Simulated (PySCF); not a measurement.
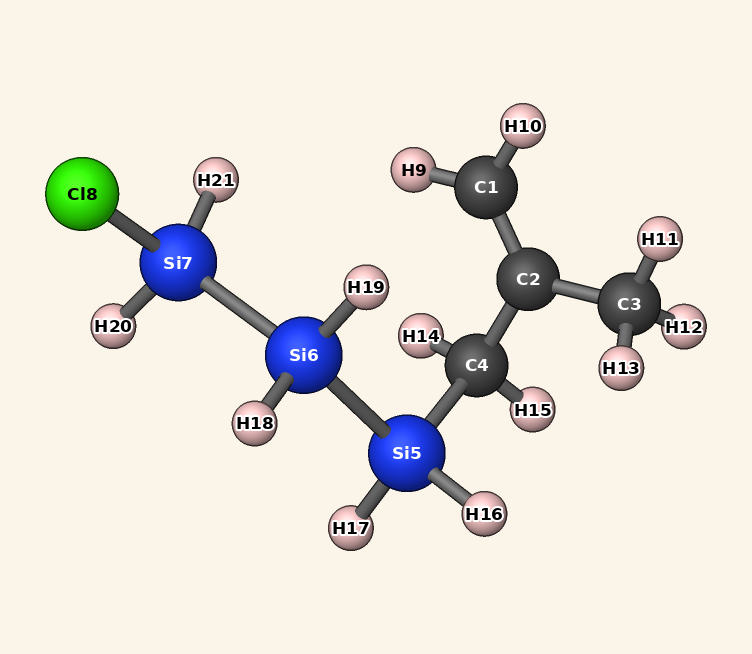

The geometry was computed by an optimisation with GFN2-xTB. No frequency run is at hand to confirm it as a minimum. Level of theory: GIAO PBE0/pcSseg-1 NMR shielding, non-relativistic, gas phase (PySCF 2.14.0). Principal shieldings σ11 ≤ σ22 ≤ σ33, span Ω = σ33 − σ11, skew κ = 3(σiso − σ22)/Ω.

Give the shielding tensors of the Cl atoms.

| atom | σ11 | σ22 | σ33 | σiso | Ω | κ |
| --- | --- | --- | --- | --- | --- | --- |
| Cl8 | 971.0 | 1083.1 | 1091.5 | 1048.6 | 120.5 | −0.86 |

Shieldings and span in ppm.

The geometry is semi-empirical. Around Si such bond lengths and angles can be off by a tenth of an ångström or more and by several degrees, and values that hang on the shape move with them.

Run time: the PBE0/pcSseg-1 NMR shielding run behind this (21 atoms in its input) took 1.9 min of wall time on one thread of Arm Neoverse N1, with a peak memory of 1 GiB. The host was shared, so the time is rough.
